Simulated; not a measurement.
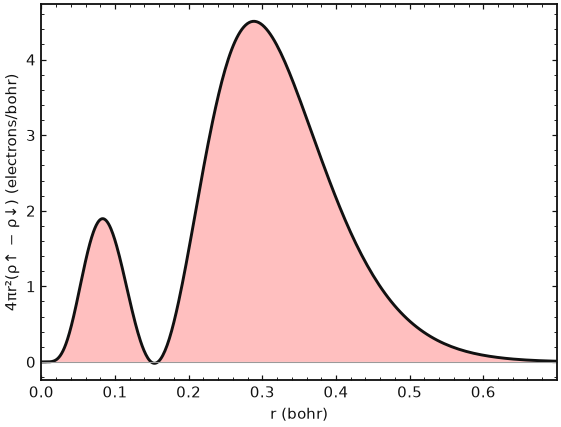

System: the plutonium ion Pu⁵⁵⁺, configuration [Kr] 4d1 5s2 (high spin). The calculation used the in-house radial solver at this level: scalar-relativistic Kohn-Sham, r2SCAN, spin-polarised, spherical densities, finite nucleus.

```
Z 94
configuration [Kr] 4d1 5s2
relativity scalar-relativistic
functional r2scan,r2scan
spin polarised
nucleus finite rms 5.8948 fm
c 137.035999084
```

The plot shows the radial spin density.

Question: Read the plot.

Answer: The curve integrates to 1 unpaired electron, held by 4d (+1). Its largest value, 4.51 electrons/bohr, lies near r = 0.29 bohr. Regions of the opposite sign are negligible.

Run time: the run behind this took 0.18 s (wall time) on one thread (processor not recorded).
